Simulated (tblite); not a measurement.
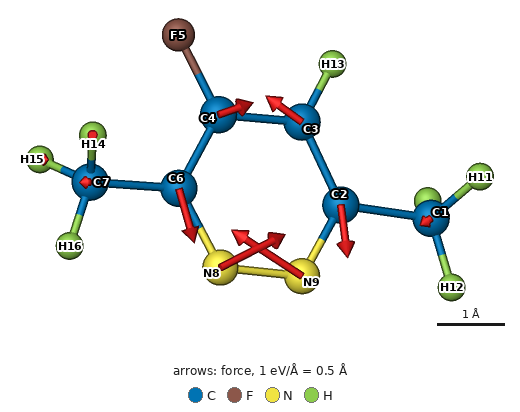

Starting geometry of C6H7FN2 with the computed forces as red arrows. A ball-and-stick model, seen at a tilt.

These are results of GFN2-xTB geometry optimisation, gas phase (tblite 0.8.0), not measurements. 

What follows when this structure is relaxed?

Answer. It isn't relaxed: the largest force vector, on an N atom, is 2.65 eV/Å. The final displacements follow the starting forces only in part (cosine between the two patterns 0.38). The energy falls by 4.64 kcal/mol in 24 geometry steps. An H atom moves most after the best rigid fit: 0.098 Å. By element the largest moves are H 0.098 Å, N 0.068 Å, C 0.048 Å, F 0.031 Å. Near-neighbour distances that change, for instance: N–N 1.370 → 1.298 Å, C–N 1.347 → 1.319 Å, C–C 1.381 → 1.404 Å, C–C 1.394 → 1.372 Å. Among the angles between lasting bonds that change: H–C–H 107.3° → 109.8°, C–C–H 119.4° → 121.6°.
